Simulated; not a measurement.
# AlCu3: one candidate of a structure search

Where does this trial cell of AlCu3 go when cell and atoms are let free?

Program: an electronic-structure code. Level of theory: DFT PBE, scalar-relativistic, plane waves, PAW. These are calculated values, not measurements.

## 1. The structure to begin with

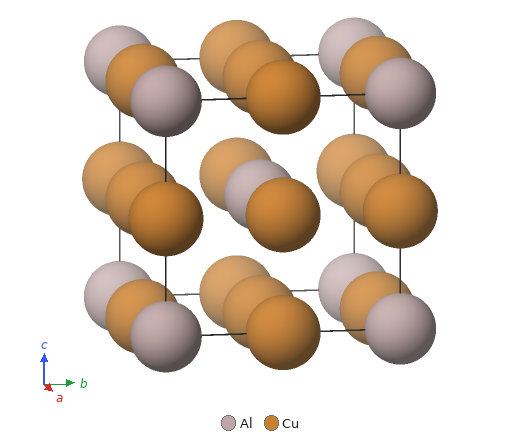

The starting structure, seen slightly off an axis (aluminium light grey, copper orange). Atoms on the faces are drawn again on the opposite ones. The cell drawn here is the conventional one.

As a file:

```xyz
4
Lattice="-2.3757 2.3757 2.3757 2.3757 -2.3757 2.3757 2.3757 2.3757 -2.3757" Properties=species:S:1:pos:R:3 pbc="T T T"
Al    0.0000    0.0000    0.0000
Cu    2.3757    0.0000    0.0000
Cu    0.0000    2.3757    0.0000
Cu    0.0000    0.0000    2.3757
```

A structure generator made this guess: random cell by space group and Wyckoff sites (Im-3m, No. 229). Its size is a rough estimate.

## 2. Probe: one point on a coarse mesh

The input, input.yaml:

```yaml
crystal:
  lattice:
    - [-2.37570407, 2.37570407, 2.37570407]
    - [2.37570407, -2.37570407, 2.37570407]
    - [2.37570407, 2.37570407, -2.37570407]
  atoms:
    - { symbol: Al, position: [0.0, 0.0, 0.0] }
    - { symbol: Cu, position: [0.0, 0.5, 0.5] }
    - { symbol: Cu, position: [0.5, 0.0, 0.5] }
    - { symbol: Cu, position: [0.5, 0.5, 0.0] }
basis:
  ecutwfc: 420
kpoints:
  mp_grid: { grid: [6, 6, 6] }
hamiltonian:
  xc: pbe
scf:
  occupations: { method: gaussian, width: 0.1 }
  lower_state_search: "off"
output:
  forces: true
  stress: true
  eigenvalues: true
```

On the command line:

```console
$ dft run input.yaml --threads 1 --pin off --max-ram 2560MiB --backend cpu --events-out ev --progress --plain --runs-dir out
```

Standard output, cut to the lines that bear on the results:

```text
Warning: RAYON_NUM_THREADS=1 ignored (pool sized by the plan → 1); use --threads N
[...]
Pseudopotentials: kind: paw
Pseudopotential: Al, paw, valence charge 3, recommended cutoff 420 eV (normal), Al.paw
Pseudopotential: Cu, paw, valence charge 19, recommended cutoff 420 eV (normal), Cu.paw
Functional definition: PBE
[...]
Crystal: 4 atoms, lattice volume = 53.634 Å³
Basis set: ecut = 420 eV, 1055 PW (Γ), exchange–correlation on 60×60×60 points (8 copies of the dense FFT grid, shifted against one another)
Bands: 36, of which v1, the nominal top of the filled ones, is band 30 counted from 1 (29 counted from 0)
Symmetry: 48 space group operations
Space group: Im-3m (ITA 229), of the structure as read, at distance tolerance 3.8e-5 Å
k-points: 16 of 216
[...]
SCF iter   1: F=—  HF=-20411.472943 eV  |F-HF|=—  |Δ(HF+E_count)|=         —  Δρ=2.08e-3  dr2=3.63e-3  ethr=1.77e-3  ⟨swp⟩=5.4  Hψ=2055  notcnv=0  defer=1
[...]
SCF iter   7: F=-20411.471857 eV  HF=-20411.471857 eV  |F-HF|=3.19e-9  |Δ(HF+E_count)|=   1.34e-8  Δρ=2.82e-6  dr2=2.30e-9  ethr=1.67e-10  ⟨swp⟩=6.8  Hψ=2323  notcnv=0
[...]
SCF converged after 7 iterations
Free energy (F): -20411.471857 eV
[...]
E sigma→0 (E₀):  -20411.468160 eV
Entropy (-TS):   -0.007395 eV (-1.849 meV/atom)
Fermi energy:    13.804066 eV
[...]
--- Forces (eV/Å), atoms counted from 1 ---
  atom   1  Al    -0.00000000     0.00000000    -0.00000000
  atom   2  Cu    -0.00000000    -0.00000000    -0.00000000
  atom   3  Cu     0.00000000     0.00000000     0.00000000
  atom   4  Cu     0.00000000     0.00000000     0.00000000
[...]
--- Stress (GPa, compression-positive) ---
       11.313995       0.000000       0.000000
        0.000000      11.313995      -0.000000
        0.000000       0.000000      11.313995
  P = ⅓ Tr σ = 11.3140 GPa (113.140 kbar)
--- Band table (eV; the first three rows and the last of 16) ---
[...]
```

Wall time 1.9 s (1 thread of Intel Xeon Platinum 8259CL at 2.50GHz (Skylake/Cascade Lake), shared host); peak memory 0.37 GiB.

Read-out: pressure 11.3 GPa, largest force 0.00 eV/Å, gap on this mesh none (metal). A guess like this is first relaxed loosely on the coarse mesh.

## 3. A loose first relaxation

Edit input.yaml of step 2 so:

```diff
@@ -23 +23,6 @@
   eigenvalues: true
+relax:
+  adjacent_minimum: "off"
+  f_tol: 0.04
+  max_steps: 70
+  cell: { stress_tol: 0.4 }
```

On the command line:

```console
$ dft run input.yaml --threads 1 --pin off --max-ram 2560MiB --backend cpu --events-out ev --progress --plain --runs-dir out
```

Standard output:

```text
Warning: RAYON_NUM_THREADS=1 ignored (pool sized by the plan → 1); use --threads N
Engine: dft, x86_64-unknown-linux-gnu
[... 4 set-up lines as earlier in the session ...]
  parameter kappa = 0.804
  parameter beta = 0.06672455060314922
  exchange = pbe_x(kappa = kappa, mu = beta*pi^2/3)
  correlation = pbe_c(beta = beta)
Crystal: 4 atoms, lattice volume = 53.634 Å³
Basis set: ecut = 420 eV, 1055 PW (Γ), exchange–correlation on 60×60×60 points (8 copies of the dense FFT grid, shifted against one another)
Bands: 36, of which v1, the nominal top of the filled ones, is band 30 counted from 1 (29 counted from 0)
[... 2 set-up lines as earlier in the session ...]
k-points: 16 of 216
Non-local potential: Al, projectors of the file, l = 0: 2, l = 1: 2, l = 2: 1
Non-local potential: Cu, projectors of the file, l = 0: 3, l = 1: 2, l = 2: 3, l = 3: 1
PAW form: soft (Blöchl's): semilocal exchange-correlation on the pseudo side does not see the compensation charge
PAW one-centre angular grid: Al, 110 points (default); XC on 64 Gauss nodes
PAW one-centre angular grid: Cu, 590 points (default); XC on 64 Gauss nodes
Initial density: superposition of atomic densities (neutral atoms: chi_scale 0, normalization atom), corrected by the library's trained network
Initial wavefunctions: pseudopotential atomic-orbital guess
Functional: x = pbe(κ = 0.804, μ = 0.2195149727645171), c = pbe(β = 0.06672455060314922)
SCF iter   1: F=—  HF=-20411.472943 eV  |F-HF|=—  |Δ(HF+E_count)|=         —  Δρ=2.08e-3  dr2=3.63e-3  ethr=1.77e-3  ⟨swp⟩=5.4  Hψ=2055  notcnv=0  defer=1
preconditioner: auto → Resta (q_TF=auto, 2.780 Å⁻¹)  ε∞=15.0  [insulator: Δε(μ)=0.147 eV  Ē_g=8.127 eV  σ=0.100 eV  W_gap=0.66  n_scr=18 (ndim 8)  ℏωp=30.4 eV  f_vac=0.000  D(μ)=1.45/eV (n_scr^D=12)  ε∞_Penn≈15.0]
SCF iter   2: F=—  HF=-20411.472373 eV  |F-HF|=—  |Δ(HF+E_count)|=   5.70e-4  Δρ=1.39e-3  dr2=1.80e-3  ethr=6.04e-6  ⟨swp⟩=2.0  Hψ=934  notcnv=0  defer=1
SCF iter   3: F=—  HF=-20411.471966 eV  |F-HF|=—  |Δ(HF+E_count)|=   4.07e-4  Δρ=8.36e-4  dr2=2.40e-4  ethr=3.01e-6  ⟨swp⟩=2.0  Hψ=823  notcnv=0  defer=2
SCF iter   4: F=—  HF=-20411.471889 eV  |F-HF|=—  |Δ(HF+E_count)|=   7.66e-5  Δρ=1.60e-4  dr2=1.81e-5  ethr=4.00e-7  ⟨swp⟩=2.0  Hψ=842  notcnv=0  defer=1
SCF iter   5: F=—  HF=-20411.471857 eV  |F-HF|=—  |Δ(HF+E_count)|=   3.14e-5  Δρ=4.82e-5  dr2=1.32e-6  ethr=3.02e-8  ⟨swp⟩=2.1  Hψ=811  notcnv=0  defer=2
SCF iter   6: F=—  HF=-20411.471857 eV  |F-HF|=—  |Δ(HF+E_count)|=   4.04e-7  Δρ=1.66e-5  dr2=1.09e-7  ethr=2.21e-9  ⟨swp⟩=2.0  Hψ=844  notcnv=0  defer=2
SCF iter   7: F=-20411.471857 eV  HF=-20411.471857 eV  |F-HF|=3.19e-9  |Δ(HF+E_count)|=   1.34e-8  Δρ=2.82e-6  dr2=2.30e-9  ethr=1.67e-10  ⟨swp⟩=6.8  Hψ=2315  notcnv=0
SCF 1 converged in 7 iterations: F = -20411.471857 eV  dr2 = 2.30e-9
relax step   1: F+E_penalty+E_count = -20411.47185707 eV  Δ(F+E_penalty+E_count) = +0.000e0 eV  max|allowed force component| = 1.544e-28 eV/Å  Δτ_max = 0.0000 Å  P = +11.314 GPa  Ω = 53.634 Å³  (7 SCF iters, dr2 threshold 1.00e-7 eV, accepted)
Crystal: 4 atoms, lattice volume = 56.191 Å³
Basis set: ecut = 420 eV, 1061 PW (Γ), exchange–correlation on 60×60×60 points (8 copies of the dense FFT grid, shifted against one another)
Initial density: handed on by an earlier stage of this run
Initial wavefunctions: those handed on with the density
iter 1 solved again at ethr=1.96e-4 eV; its pass at ethr=3.10e-3 eV (dr2=1.17e-1 eV) is discarded
SCF iter   1: F=—  HF=-20411.623851 eV  |F-HF|=—  |Δ(HF+E_count)|=         —  Δρ=1.68e-2  dr2=1.18e-1  ethr=1.96e-4  ⟨swp⟩=1.1  Hψ=2574  notcnv=0
preconditioner: auto → Resta (q_TF=auto, 2.758 Å⁻¹)  ε∞=15.0  [insulator: Δε(μ)=0.102 eV  Ē_g=7.943 eV  σ=0.100 eV  W_gap=0.51  n_scr=18 (ndim 8)  ℏωp=29.7 eV  f_vac=0.000  D(μ)=1.57/eV (n_scr^D=12)  ε∞_Penn≈15.0]
SCF iter   2: F=—  HF=-20411.604839 eV  |F-HF|=—  |Δ(HF+E_count)|=   1.90e-2  Δρ=2.65e-3  dr2=5.57e-3  ethr=1.96e-4  ⟨swp⟩=2.0  Hψ=910  notcnv=0
preconditioner: auto → Kerker (q_TF=auto, 2.758 Å⁻¹)  [metal: Δε(μ)=0.074 eV  Ē_g=7.851 eV  σ=0.100 eV  W_gap=0.36  n_scr=18 (ndim 8)  ℏωp=29.7 eV  f_vac=0.000  D(μ)=1.55/eV (n_scr^D=12)]
SCF iter   3: F=—  HF=-20411.602097 eV  |F-HF|=—  |Δ(HF+E_count)|=   2.74e-3  Δρ=2.48e-3  dr2=4.41e-3  ethr=9.29e-6  ⟨swp⟩=2.0  Hψ=897  notcnv=0
SCF iter   4: F=—  HF=-20411.601269 eV  |F-HF|=—  |Δ(HF+E_count)|=   8.28e-4  Δρ=6.23e-4  dr2=1.94e-4  ethr=7.35e-6  ⟨swp⟩=2.1  Hψ=776  notcnv=0
SCF iter   5: F=—  HF=-20411.601378 eV  |F-HF|=—  |Δ(HF+E_count)|=   1.09e-4  Δρ=1.01e-4  dr2=9.89e-6  ethr=3.24e-7  ⟨swp⟩=2.0  Hψ=850  notcnv=0
SCF iter   6: F=—  HF=-20411.601379 eV  |F-HF|=—  |Δ(HF+E_count)|=   1.55e-6  Δρ=4.23e-5  dr2=1.18e-6  ethr=1.65e-8  ⟨swp⟩=2.1  Hψ=864  notcnv=0
SCF iter   7: F=-20411.601379 eV  HF=-20411.601379 eV  |F-HF|=2.97e-9  |Δ(HF+E_count)|=   1.17e-7  Δρ=8.92e-6  dr2=3.08e-8  ethr=6.67e-10  ⟨swp⟩=6.0  Hψ=2411  notcnv=0
SCF 2 converged in 7 iterations: F = -20411.601379 eV  dr2 = 3.08e-8
relax step   2: F+E_penalty+E_count = -20411.60137925 eV  Δ(F+E_penalty+E_count) = -1.295e-1 eV  max|allowed force component| = 3.113e-29 eV/Å  Δτ_max = 0.0000 Å  P = +5.340 GPa  Ω = 56.191 Å³  energy of the carried Pulay correction = -1.428e-3 eV  (7 SCF iters, dr2 threshold 4.00e-7 eV, accepted)
Crystal: 4 atoms, lattice volume = 58.692 Å³
Basis set: ecut = 420 eV, 1157 PW (Γ), exchange–correlation on 60×60×60 points (8 copies of the dense FFT grid, shifted against one another)
iter 1 solved again at ethr=1.77e-4 eV; its pass at ethr=3.10e-3 eV (dr2=1.06e-1 eV) is discarded
SCF iter   1: F=—  HF=-20411.666180 eV  |F-HF|=—  |Δ(HF+E_count)|=         —  Δρ=1.57e-2  dr2=1.07e-1  ethr=1.77e-4  ⟨swp⟩=1.2  Hψ=2580  notcnv=0
preconditioner: auto → Kerker (q_TF=auto, 2.738 Å⁻¹)  [metal: Δε(μ)=0.085 eV  Ē_g=7.670 eV  σ=0.100 eV  W_gap=0.45  n_scr=18 (ndim 8)  ℏωp=29.1 eV  f_vac=0.000  D(μ)=1.72/eV (n_scr^D=12)]
SCF iter   2: F=—  HF=-20411.649585 eV  |F-HF|=—  |Δ(HF+E_count)|=   1.66e-2  Δρ=2.59e-3  dr2=5.80e-3  ethr=1.77e-4  ⟨swp⟩=2.0  Hψ=910  notcnv=0
preconditioner: auto → Resta (q_TF=auto, 2.738 Å⁻¹)  ε∞=15.7  [insulator: Δε(μ)=0.108 eV  Ē_g=7.584 eV  σ=0.100 eV  W_gap=0.53  n_scr=18 (ndim 8)  ℏωp=29.1 eV  f_vac=0.000  D(μ)=1.65/eV (n_scr^D=12)  ε∞_Penn≈15.7]
SCF iter   3: F=—  HF=-20411.646806 eV  |F-HF|=—  |Δ(HF+E_count)|=   2.78e-3  Δρ=2.33e-3  dr2=4.08e-3  ethr=9.67e-6  ⟨swp⟩=2.0  Hψ=853  notcnv=0
SCF iter   4: F=—  HF=-20411.646032 eV  |F-HF|=—  |Δ(HF+E_count)|=   7.74e-4  Δρ=5.17e-4  dr2=1.35e-4  ethr=6.80e-6  ⟨swp⟩=2.2  Hψ=797  notcnv=0
SCF iter   5: F=—  HF=-20411.646170 eV  |F-HF|=—  |Δ(HF+E_count)|=   1.39e-4  Δρ=9.87e-5  dr2=5.71e-6  ethr=2.25e-7  ⟨swp⟩=2.0  Hψ=928  notcnv=0
SCF iter   6: F=—  HF=-20411.646170 eV  |F-HF|=—  |Δ(HF+E_count)|=   1.36e-9  Δρ=4.10e-5  dr2=8.26e-7  ethr=9.52e-9  ⟨swp⟩=2.1  Hψ=977  notcnv=0
SCF iter   7: F=-20411.646170 eV  HF=-20411.646170 eV  |F-HF|=2.36e-9  |Δ(HF+E_count)|=   6.49e-9  Δρ=7.77e-6  dr2=2.33e-8  ethr=6.67e-10  ⟨swp⟩=5.8  Hψ=2355  notcnv=0
SCF 3 converged in 7 iterations: F = -20411.646170 eV  dr2 = 2.33e-8
relax step   3: F+E_penalty+E_count = -20411.64617045 eV  Δ(F+E_penalty+E_count) = -4.479e-2 eV  max|allowed force component| = 1.595e-28 eV/Å  Δτ_max = 0.0000 Å  P = +0.749 GPa  Ω = 58.692 Å³  energy of the carried Pulay correction = -2.762e-3 eV  (7 SCF iters, dr2 threshold 4.00e-7 eV, accepted)
Crystal: 4 atoms, lattice volume = 59.168 Å³
iter 1 solved again at ethr=7.01e-6 eV; its pass at ethr=3.10e-3 eV (dr2=4.21e-3 eV) is discarded
SCF iter   1: F=—  HF=-20411.647667 eV  |F-HF|=—  |Δ(HF+E_count)|=         —  Δρ=2.89e-3  dr2=3.65e-3  ethr=7.01e-6  ⟨swp⟩=2.0  Hψ=2307  notcnv=0
preconditioner: auto → Resta (q_TF=auto, 2.735 Å⁻¹)  ε∞=15.8  [insulator: Δε(μ)=0.112 eV  Ē_g=7.528 eV  σ=0.100 eV  W_gap=0.55  n_scr=18 (ndim 8)  ℏωp=29.0 eV  f_vac=0.000  D(μ)=1.63/eV (n_scr^D=12)  ε∞_Penn≈15.8]
SCF iter   2: F=—  HF=-20411.647099 eV  |F-HF|=—  |Δ(HF+E_count)|=   5.68e-4  Δρ=4.90e-4  dr2=2.09e-4  ethr=6.09e-6  ⟨swp⟩=2.0  Hψ=739  notcnv=0
SCF iter   3: F=—  HF=-20411.647027 eV  |F-HF|=—  |Δ(HF+E_count)|=   7.21e-5  Δρ=3.88e-4  dr2=1.16e-4  ethr=3.49e-7  ⟨swp⟩=2.0  Hψ=831  notcnv=0
SCF iter   4: F=—  HF=-20411.647006 eV  |F-HF|=—  |Δ(HF+E_count)|=   2.05e-5  Δρ=8.77e-5  dr2=4.55e-6  ethr=1.93e-7  ⟨swp⟩=2.2  Hψ=799  notcnv=0
iter 5 did not close the SCF: its close was put off for the readings that it lacked (scf_convergence_deferred on its scf_iter line)
SCF iter   5: F=-20411.647009 eV  HF=-20411.647009 eV  |F-HF|=2.78e-7  |Δ(HF+E_count)|=   3.00e-6  Δρ=3.06e-5  dr2=2.84e-7  ethr=7.58e-9  ⟨swp⟩=2.0  Hψ=876  notcnv=0
SCF iter   6: F=-20411.647009 eV  HF=-20411.647009 eV  |F-HF|=4.22e-8  |Δ(HF+E_count)|=   3.44e-8  Δρ=1.36e-5  dr2=6.70e-8  ethr=4.73e-10  ⟨swp⟩=2.8  Hψ=2201  notcnv=0
SCF 4 converged in 6 iterations: F = -20411.647009 eV  dr2 = 6.70e-8
relax step   4: F+E_penalty+E_count = -20411.64700906 eV  Δ(F+E_penalty+E_count) = -8.386e-4 eV  max|allowed force component| = 3.362e-29 eV/Å  Δτ_max = 0.0000 Å  P = -0.013 GPa  Ω = 59.168 Å³  energy of the carried Pulay correction = -3.009e-3 eV  (6 SCF iters, dr2 threshold 4.00e-7 eV, accepted)
Initial wavefunctions: pseudopotential atomic-orbital guess (no wavefunctions were taken with the density)
iter 1 solved again at ethr=6.13e-8 eV; its pass at ethr=3.10e-3 eV (dr2=3.68e-5 eV) is discarded
SCF iter   1: F=—  HF=-20411.645383 eV  |F-HF|=—  |Δ(HF+E_count)|=         —  Δρ=1.44e-3  dr2=2.82e-5  ethr=6.13e-8  ⟨swp⟩=3.0  Hψ=3521  notcnv=0
preconditioner: auto → Resta (q_TF=auto, 2.735 Å⁻¹)  ε∞=15.9  [insulator: Δε(μ)=0.117 eV  Ē_g=7.507 eV  σ=0.100 eV  W_gap=0.56  n_scr=18 (ndim 8)  ℏωp=29.0 eV  f_vac=0.000  D(μ)=1.62/eV (n_scr^D=12)  ε∞_Penn≈15.9]
SCF iter   2: F=—  HF=-20411.648822 eV  |F-HF|=—  |Δ(HF+E_count)|=   3.44e-3  Δρ=7.33e-4  dr2=7.52e-6  ethr=4.71e-8  ⟨swp⟩=2.0  Hψ=651  notcnv=0
SCF iter   3: F=—  HF=-20411.649997 eV  |F-HF|=—  |Δ(HF+E_count)|=   1.17e-3  Δρ=3.93e-5  dr2=5.11e-7  ethr=1.25e-8  ⟨swp⟩=2.3  Hψ=801  notcnv=0
SCF iter   4: F=—  HF=-20411.650010 eV  |F-HF|=—  |Δ(HF+E_count)|=   1.36e-5  Δρ=6.91e-6  dr2=1.68e-8  ethr=8.51e-10  ⟨swp⟩=2.0  Hψ=817  notcnv=0
SCF iter   5: F=—  HF=-20411.650010 eV  |F-HF|=—  |Δ(HF+E_count)|=   4.31e-9  Δρ=2.83e-6  dr2=2.82e-9  ethr=2.80e-11  ⟨swp⟩=2.1  Hψ=862  notcnv=0
SCF iter   6: F=-20411.650010 eV  HF=-20411.650010 eV  |F-HF|=4.73e-11  |Δ(HF+E_count)|=  7.75e-10  Δρ=2.43e-7  dr2=3.27e-11  ethr=4.27e-12  ⟨swp⟩=3.4  Hψ=1657  notcnv=0
SCF 5 converged in 6 iterations: F = -20411.650010 eV  dr2 = 3.27e-11
relax step   5: F+E_penalty+E_count = -20411.65001030 eV  Δ(F+E_penalty+E_count) = -3.001e-3 eV  max|allowed force component| = 3.236e-29 eV/Å  Δτ_max = 0.0000 Å  P = +0.010 GPa  Ω = 59.168 Å³  stress off target by 9.53e-3 GPa  SCF on the basis re-selected at this cell (its energy is not comparable with the rows above)  (6 SCF iters)
basis re-selected at this cell: Δ(F+E_penalty+E_count) = -3.001e-3 eV, ΔP = +0.022 GPa vs the last step (what re-selecting the basis moved, of the pressure what is left beyond the Pulay correction that the steps carried, after the strain that the cell walked since its last selection, with what the two solves' SCF thresholds leave and, on support functions, any second-order correction that the steps lacked; it is no measure of the basis error at this ecutwfc). This SCF's stress stands 9.53e-3 GPa from its target on what of the cell is left free (relax.cell.stress_tol is 4.00e-1 GPa) and its largest allowed force component is 3.24e-29 eV/Å (relax.f_tol is 4.00e-2 eV/Å): within both
SCF converged after 6 iterations
Free energy (F): -20411.650010 eV
Harris-Foulkes:  -20411.650010 eV  (|F-HF|=4.73e-11)
Internal energy: -20411.641917 eV  (E = F + TS)
E sigma→0 (E₀):  -20411.645964 eV
Entropy (-TS):   -0.008094 eV (-2.023 meV/atom)
Fermi energy:    12.012061 eV
--- Per-component energies (eV) ---
  E_band       = -1348.765111
  E_kinetic    = 921.275239
  E_local      = -15139.586526  (includes V_loc(G=0)·N_el)
  E_nonlocal   = 1183.034113
  E_hartree    = 6712.379017
  E_xc         = -305.959042
  E_vxc        = -372.304092  (∫ρ·V_xc dr)
  E_paw        = -5459.513860  (= ΣΔE_a)
  E_vpaw       = -1365.943318  (= ΣTr[D̂ρ^β])
  E_aug_tail   = 0.000863  (compensation charges beyond the density's cutoff)
  E_ewald      = -8323.271720
  E_smearing   = -0.008094  (= −TS)
  E_closure    = 0.000000  (closes the sum)
  Σ components = -20411.650010   (vs F -20411.650010, Δ=0.00e0)
--- Forces (eV/Å), atoms counted from 1 ---
  atom   1  Al    -0.00000000     0.00000000     0.00000000
  atom   2  Cu     0.00000000    -0.00000000     0.00000000
  atom   3  Cu     0.00000000    -0.00000000     0.00000000
  atom   4  Cu     0.00000000     0.00000000     0.00000000
  max |Σ_I F_I| component: 1.26e-28 eV/Å
--- Stress (GPa, compression-positive) ---
        0.009535       0.000000      -0.000000
        0.000000       0.009535      -0.000000
       -0.000000       0.000000       0.009535
  P = ⅓ Tr σ = 0.0095 GPa (0.095 kbar)
--- Band table (eV; the first three rows and the last of 16) ---
  k-point 0: bands = ["-101.0069", "-100.9949", "-100.9949", "-58.4739", "-58.4739", "-58.4739", "-58.3680", "-58.3680", "-58.3680", "-58.2800", "-58.2800", "-58.2800", "2.6220", "7.5805", "7.5805", "7.5805", "7.7670", "7.7694", "7.7694", "9.0317", "9.0317", "9.2147", "9.2147", "9.2147", "9.6630", "9.6630", "9.6630", "10.3844", "13.2372", "13.2372", "13.2372", "15.1878", "15.1878", "15.1878", "17.0909", "17.7420"]
  k-point 1: bands = ["-101.0062", "-100.9956", "-100.9949", "-58.4741", "-58.4739", "-58.4738", "-58.3681", "-58.3622", "-58.3621", "-58.2860", "-58.2859", "-58.2801", "2.9711", "7.5954", "7.6004", "7.6951", "7.7787", "7.8628", "7.8663", "8.8167", "8.9363", "9.1409", "9.1482", "9.1507", "9.5633", "9.6145", "9.6228", "10.1281", "11.9255", "13.1378", "13.5101", "13.6715", "14.5784", "15.1742", "18.0923", "18.7043"]
  k-point 2: bands = ["-101.0044", "-100.9974", "-100.9949", "-58.4744", "-58.4739", "-58.4736", "-58.3681", "-58.3463", "-58.3459", "-58.3023", "-58.3019", "-58.2801", "3.9852", "7.1171", "7.6468", "7.8525", "8.0155", "8.1070", "8.1763", "8.4580", "8.7567", "8.8967", "8.9779", "9.0160", "9.3057", "9.5324", "9.5719", "9.6222", "9.9013", "12.6771", "12.9832", "13.6424", "13.7966", "16.2042", "18.9054", "20.3460"]
  k-point 15: bands = ["-101.0029", "-101.0029", "-100.9910", "-58.4742", "-58.4742", "-58.4742", "-58.3678", "-58.3678", "-58.3678", "-58.2801", "-58.2801", "-58.2801", "5.8436", "7.3285", "7.3285", "7.9158", "8.1368", "8.1368", "8.1368", "8.9861", "8.9861", "9.0350", "9.0350", "9.0350", "9.0764", "9.0764", "9.0764", "9.6534", "9.6534", "9.6534", "11.8360", "11.9110", "11.9110", "19.3894", "19.3894", "19.3894"]
--- Relaxed structure (4 steps of the walk, 4 accepted, 1 SCFs on fresh bases) ---
  F+E_penalty+E_count = -20411.65001030 eV   max|allowed force component| = 3.236e-29 eV/Å   (the final SCF, on the basis selected at the relaxed cell)
  cell:  # Å, volume = 59.1684 Å³
    - [-2.4547649279807002, 2.4547649279807002, 2.4547649279807002]
    - [2.4547649279807002, -2.4547649279807002, 2.4547649279807002]
    - [2.4547649279807002, 2.4547649279807002, -2.4547649279807002]
  atoms:
    - { symbol: Al, position: [-4.137833305339972e-35, 8.034996714351772e-34, 9.377681399145571e-34] }
    - { symbol: Cu, position: [-3.580026769208497e-35, 0.5, 0.5] }
    - { symbol: Cu, position: [0.5, -2.3166416428251503e-34, 0.5] }
    - { symbol: Cu, position: [0.5, 0.5, -3.9567712333664564e-35] }
```

It took 9.5 s on 1 thread of Intel Xeon Platinum 8259CL at 2.50GHz (Skylake/Cascade Lake), shared host; peak memory 0.4 GiB.

Relaxation path:

```csv
step,E - E(step 1) (eV/cell),largest force component (eV/Å),pressure (GPa),volume (Å³)
1,0.0000,0.0000,11.31,53.63
2,-0.1295,0.0000,5.34,56.19
3,-0.1743,0.0000,0.75,58.69
4,-0.1752,0.0000,-0.01,59.17
5,-0.1782,0.0000,0.01,59.17
```

Step 1 is the start. Step 5 repeats the geometry before it on a plane-wave basis chosen anew for that cell, so its energy need not be comparable with the rows above.

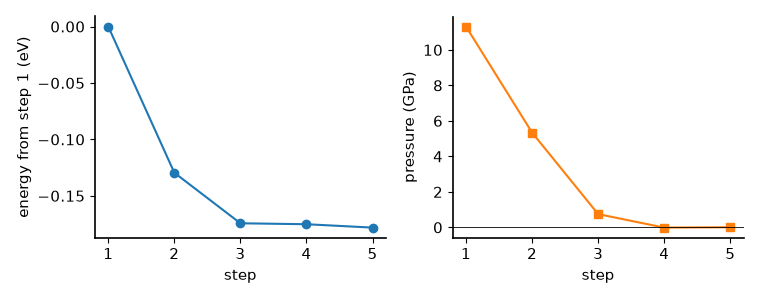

Energy and pressure along the relaxation.

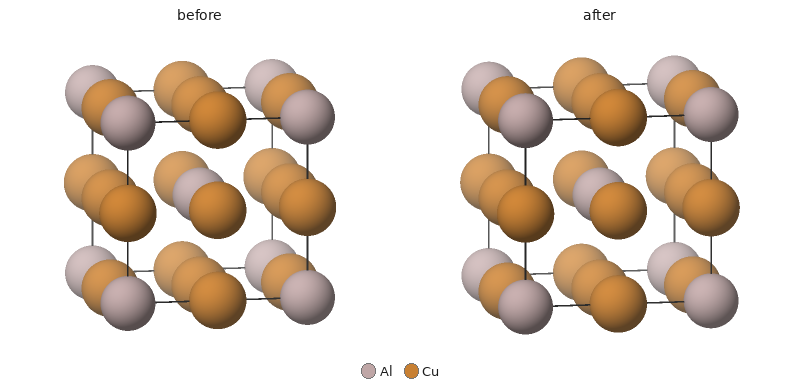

Before and after, at one scale. The change is too small to see at this scale.

Lengths and angles in the start's conventional setting:

|  | before | after | change |
| --- | --- | --- | --- |
| a (Å) | 4.751 | 4.910 | +3.3 % |
| b (Å) | 4.751 | 4.910 | +3.3 % |
| c (Å) | 4.751 | 4.910 | +3.3 % |
| volume (Å³/atom) | 13.41 | 14.79 | +10.3 % |
| shortest distance (Å) | 2.376 | 2.455 | +3.3 % |
| space group (0.01 Å) | Im-3m | Im-3m | same |

The run keeps the 48 symmetry operations of the start, so it could not have lowered the symmetry.

(Continued in part 2 of 2.)
